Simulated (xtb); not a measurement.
**C₃H₇BrGe: geometry relaxation (part 1 of 3)**

System: C₃H₇BrGe, SMILES Br[CH]1C[CH2][GeH2]1.
Method: GFN-FF (xtb 6.7.1 later snapshot).

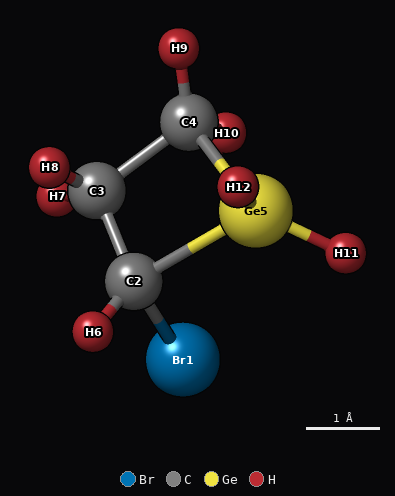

Fig. 1: The starting structure (ball-and-stick view, seen at an oblique angle; atoms are numbered from 1 in the order of the input). Sticks mark near contacts. Bond lengths as drawn: Br–C 1.93 Å, C–C 1.46 to 1.59 Å, C–Ge 2.02 to 2.10 Å, C–H 1.02 to 1.14 Å and Ge–H 1.41 to 1.46 Å.

Input (input.xyz):
```
12
C3H7BrGe
Br    -1.739710     1.505990     0.979260
C     -1.080930    -0.196610     0.352270
C      0.189960    -0.506050     0.990020
C      1.267420     0.178620     0.041130
Ge    -0.093320     0.251050    -1.451850
H     -1.943510    -0.795450     0.411840
H      0.228990    -0.312680     1.990190
H      0.272860    -1.518180     0.929600
H      2.178000    -0.363750    -0.149270
H      1.406630     1.250280     0.409310
H     -0.455490     1.451300    -2.087750
H     -0.102500    -0.942640    -2.297880
```

Hardware: 1 thread of Arm Neoverse V2, 24 GiB of memory available, shared host.

Command:
```bash
xtb --opt tight --gff --parallel 1 -- input.xyz > run.log 2> xtb.err
```

Output:
```
* xtb version 6.7.1
   ID    Z sym.   atoms
    1   35 Br     1
    2    6 C      2-4
    3   32 Ge     5
    4    1 H      6-12

           -------------------------------------------------
          |                Calculation Setup                |
           -------------------------------------------------

          program call               : xtb --opt tight --gff --parallel 1 -- input.xyz
          coordinate file            : input.xyz
          omp threads                :                     1

molecular fragmentation (1/2 indicates fragments):
111111121112
# atoms in fragment 1/2:    10     2
 fragment masses (1/2) :      193.60        2.02
CMA distance (Bohr)    :   4.114
constraining FC (au)   :  0.0500

          ==================== Thresholds ====================
          CN  :   150.00000
          rep :   500.00000
          disp:  2500.00000
          HB1 :   250.00000
          HB2 :   450.00000

          Pauling EN used:
          Z : 1  EN :  2.20
          Z : 6  EN :  2.55
          Z :32  EN :  2.01
          Z :35  EN :  2.96
          electric field strengths (au): 0.000

           -------------------------------------------------
          |           Force Field Initialization            |
           -------------------------------------------------

          distances ...
          ----------------------------------------
          generating topology and atomic info file ...
          pair mat ...
          computing topology distances matrix with Floyd-Warshall algo ...
          making topology EEQ charges ...
          #fragments for EEQ constrain: 1
          ----------------------------------------
          generating topology and atomic info file ...
          pair mat ...
          computing topology distances matrix with Floyd-Warshall algo ...
          making topology EEQ charges ...
          #fragments for EEQ constrain: 1
          rings ...
          # BATM   72
          # H in HB   2

  atom   neighbors  erfCN metchar sp-hybrid imet pi  qest     coordinates
    1  Br      1    1.32   0.00         0    0    0  -0.132   -3.287575    2.845909    1.850533
    2  C       4    3.46   0.00         3    0    0  -0.030   -2.042662   -0.371539    0.665694
    3  C       4    3.73   0.00         3    0    0  -0.031    0.358972   -0.956296    1.870867
    4  C       4    3.47   0.00         3    0    0  -0.067    2.395077    0.337543    0.077724
    5  Ge      4    3.72   0.10         3    0    0   0.146   -0.176349    0.474416   -2.743599
    6  H       1    0.99   0.01         0    0    0   0.030   -3.672702   -1.503183    0.778265
    7  H       1    0.98   0.00         0    0    0   0.030    0.432728   -0.590880    3.760914
    8  H       1    0.98   0.00         0    0    0   0.030    0.515631   -2.868944    1.756689
    9  H       1    0.97   0.00         0    0    0   0.028    4.115823   -0.687388   -0.282079
   10  H       1    0.96   0.01         0    0    0   0.028    2.658145    2.362687    0.773484
   11  H       1    0.98   0.00         0    0    0  -0.016   -0.860751    2.742560   -3.945276
   12  H       1    0.97   0.00         0    0    0  -0.016   -0.193697   -1.781331   -4.342364

          #atoms :   12
          #bonds :   12
          #angl  :   24
          #tors  :   36
          #nmol  :   1
          #optfrag :   1
           -------------------------------------------------
          |                   G F N - F F                   |
          |          A general generic force-field          |
          |                  Version 1.0.3                  |
           -------------------------------------------------
          Number of HB bonds (bound hydrogen)     0
          Number of HB bonds (unbound hydrogen)   0
          Number of XB bonds                      0

 E+G (total)                   0 d,  0 h,  0 min,  0.000 sec
 distance/D3 list               ...        0 min,  0.000 sec (  1.054%)
 non bonded repulsion           ...        0 min,  0.000 sec (  7.219%)
 dCN                            ...        0 min,  0.000 sec (  4.482%)
 EEQ energy and q               ...        0 min,  0.000 sec ( 17.452%)
 D3                             ...        0 min,  0.000 sec ( 11.315%)
 EEQ gradient                   ...        0 min,  0.000 sec (  2.845%)
 bonds                          ...        0 min,  0.000 sec (  7.931%)
 bend and torsion               ...        0 min,  0.000 sec ( 21.004%)
 bonded ATM                     ...        0 min,  0.000 sec (  4.985%)
 HB/XB (incl list setup)        ...        0 min,  0.000 sec ( 13.516%)

         :::::::::::::::::::::::::::::::::::::::::::::::::::::
         ::                     SUMMARY                     ::
         :::::::::::::::::::::::::::::::::::::::::::::::::::::
         :: total energy              -1.436471580711 Eh    ::
         :: gradient norm              0.174537015692 Eh/a0 ::
         ::.................................................::
         :: bond energy               -1.588035685472 Eh    ::
         :: angle energy               0.056845661974 Eh    ::
         :: torsion energy             0.011118942766 Eh    ::
         :: repulsion energy           0.103179489470 Eh    ::
         :: electrostat energy        -0.010683842000 Eh    ::
         :: dispersion energy         -0.007195790934 Eh    ::
         :: HB energy                  0.000000000000 Eh    ::
         :: XB energy                  0.000000000000 Eh    ::
         :: bonded atm energy         -0.001700356515 Eh    ::
         :: external energy            0.000000000000 Eh    ::
         :: add. restraining           0.000000000000 Eh    ::
         :: total charge               0.000000000000 e     ::
         :::::::::::::::::::::::::::::::::::::::::::::::::::::

      -----------------------------------------------------------
     |                   =====================                   |
     |                        A N C O P T                        |
     |                   =====================                   |
     |               Approximate Normal Coordinate               |
     |                Rational Function Optimizer                |
      -----------------------------------------------------------

          ...................................................
          :                      SETUP                      :
          :.................................................:
          :   optimization level             tight          :
          :   max. optcycles                   200          :
          :   ANC micro-cycles                  20          :
          :   degrees of freedom                30          :
          :.................................................:
          :   RF solver                   davidson          :
          :   write xtbopt.log                true          :
          :   linear?                        false          :
          :   energy convergence         0.1000000E-05 Eh   :
          :   grad. convergence          0.8000000E-03 Eh/α :
          :   maximum RF displ.          1.0000000          :
          :   Hlow (freq-cutoff)         0.1000000E-01      :
          :   Hmax (freq-cutoff)         5.0000000          :
          :   S6 in model hess.         20.0000000          :
          ...................................................

generating ANC from exact Hessian ...
Using GFN-FF Lindh-Hessian
 Shifting diagonal of input Hessian by    4.9088346321983205E-003
 Lowest  eigenvalues of input Hessian
    0.000000    0.000000    0.000000    0.000000    0.000000    0.000000
    0.010000    0.012859    0.015414    0.021475    0.028194    0.039664
    0.047779    0.062040    0.077103    0.083459    0.099492    0.133612
 Highest eigenvalues
    0.951397    1.136848    1.284042    1.654474    1.711428    1.883211

........................................................................
.............................. CYCLE    1 ..............................
........................................................................
     iter. time                 ...        0 min,  0.000 sec
 * total energy  :    -1.4364716 Eh     change        0.0000000E+00 Eh
   gradient norm :     0.1745370 Eh/α   predicted     0.0000000E+00 (   0.00%)
   displ. norm   :     0.2961188 α      lambda       -0.3948672E-01
   maximum displ.:     0.1163452 α      in ANC's #14, #19, #24, ...

........................................................................
.............................. CYCLE    2 ..............................
........................................................................
     iter. time                 ...        0 min,  0.000 sec
 * total energy  :    -1.4649905 Eh     change       -0.2851892E-01 Eh
   gradient norm :     0.0789699 Eh/α   predicted    -0.2147458E-01 ( -24.70%)
   displ. norm   :     0.3003507 α      lambda       -0.1648769E-01
   maximum displ.:     0.1145319 α      in ANC's #14, #11, #19, ...

........................................................................
.............................. CYCLE    3 ..............................
........................................................................
     iter. time                 ...        0 min,  0.000 sec
 * total energy  :    -1.4747992 Eh     change       -0.9808695E-02 Eh
   gradient norm :     0.0226773 Eh/α   predicted    -0.8987528E-02 (  -8.37%)
   displ. norm   :     0.1906280 α      lambda       -0.1895323E-02
   maximum displ.:     0.0984469 α      in ANC's #2, #4, #7, ...

........................................................................
.............................. CYCLE    4 ..............................
........................................................................
     iter. time                 ...        0 min,  0.000 sec
 * total energy  :    -1.4761225 Eh     change       -0.1323339E-02 Eh
   gradient norm :     0.0170591 Eh/α   predicted    -0.9820980E-03 ( -25.79%)
   displ. norm   :     0.2050766 α      lambda       -0.1034248E-02
   maximum displ.:     0.1073138 α      in ANC's #2, #4, #7, ...

........................................................................
.............................. CYCLE    5 ..............................
........................................................................
     iter. time                 ...        0 min,  0.000 sec
 * total energy  :    -1.4768053 Eh     change       -0.6827289E-03 Eh
   gradient norm :     0.0113451 Eh/α   predicted    -0.5388731E-03 ( -21.07%)
   displ. norm   :     0.1451337 α      lambda       -0.4077001E-03
   maximum displ.:     0.0794144 α      in ANC's #4, #1, #2, ...

........................................................................
.............................. CYCLE    6 ..............................
........................................................................
     iter. time                 ...        0 min,  0.000 sec
 * total energy  :    -1.4770916 Eh     change       -0.2863779E-03 Eh
   gradient norm :     0.0064353 Eh/α   predicted    -0.2081432E-03 ( -27.32%)
   displ. norm   :     0.1473375 α      lambda       -0.2417913E-03
   maximum displ.:     0.0840472 α      in ANC's #1, #4, #3, ...

........................................................................
.............................. CYCLE    7 ..............................
........................................................................
     iter. time                 ...        0 min,  0.000 sec
 * total energy  :    -1.4772680 Eh     change       -0.1763157E-03 Eh
   gradient norm :     0.0045241 Eh/α   predicted    -0.1235177E-03 ( -29.95%)
   displ. norm   :     0.2055908 α      lambda       -0.2224146E-03
   maximum displ.:     0.1126112 α      in ANC's #4, #3, #1, ...

........................................................................
.............................. CYCLE    8 ..............................
........................................................................
     iter. time                 ...        0 min,  0.000 sec
 * total energy  :    -1.4774502 Eh     change       -0.1822497E-03 Eh
   gradient norm :     0.0060722 Eh/α   predicted    -0.1159110E-03 ( -36.40%)
   displ. norm   :     0.4123734 α      lambda       -0.4213720E-03
   maximum displ.:     0.2365873 α      in ANC's #3, #4, #1, ...

........................................................................
.............................. CYCLE    9 ..............................
........................................................................
     iter. time                 ...        0 min,  0.000 sec
 * total energy  :    -1.4776372 Eh     change       -0.1870264E-03 Eh
   gradient norm :     0.0121610 Eh/α   predicted    -0.2465194E-03 (  31.81%)
   displ. norm   :     0.0902696 α      lambda       -0.3308530E-03
   maximum displ.:     0.0450764 α      in ANC's #1, #2, #4, ...

........................................................................
.............................. CYCLE   10 ..............................
........................................................................
     iter. time                 ...        0 min,  0.000 sec
 * total energy  :    -1.4778397 Eh     change       -0.2024868E-03 Eh
   gradient norm :     0.0080798 Eh/α   predicted    -0.1667743E-03 ( -17.64%)
   displ. norm   :     0.1510991 α      lambda       -0.2412612E-03
   maximum displ.:     0.0990765 α      in ANC's #3, #4, #2, ...

........................................................................
.............................. CYCLE   11 ..............................
........................................................................
     iter. time                 ...        0 min,  0.000 sec
 * total energy  :    -1.4780150 Eh     change       -0.1752758E-03 Eh
   gradient norm :     0.0060739 Eh/α   predicted    -0.1233864E-03 ( -29.60%)
   displ. norm   :     0.1474856 α      lambda       -0.1857809E-03
   maximum displ.:     0.0985958 α      in ANC's #3, #1, #4, ...

........................................................................
.............................. CYCLE   12 ..............................
........................................................................
     iter. time                 ...        0 min,  0.000 sec
 * total energy  :    -1.4781295 Eh     change       -0.1145021E-03 Eh
   gradient norm :     0.0029352 Eh/α   predicted    -0.9491183E-04 ( -17.11%)
   displ. norm   :     0.0753424 α      lambda       -0.6822871E-04
   maximum displ.:     0.0689380 α      in ANC's #1, #3, #5, ...

........................................................................
.............................. CYCLE   13 ..............................
........................................................................
     iter. time                 ...        0 min,  0.000 sec
 * total energy  :    -1.4781755 Eh     change       -0.4604561E-04 Eh
   gradient norm :     0.0029686 Eh/α   predicted    -0.3430684E-04 ( -25.49%)
   displ. norm   :     0.0976708 α      lambda       -0.6562245E-04
   maximum displ.:     0.0641490 α      in ANC's #1, #3, #4, ...
```

Run time: the xtb run behind this (12 atoms in its input) took 0.02 s of wall time on one thread of Arm Neoverse V2. The machine was shared with other jobs, which can slow a run.
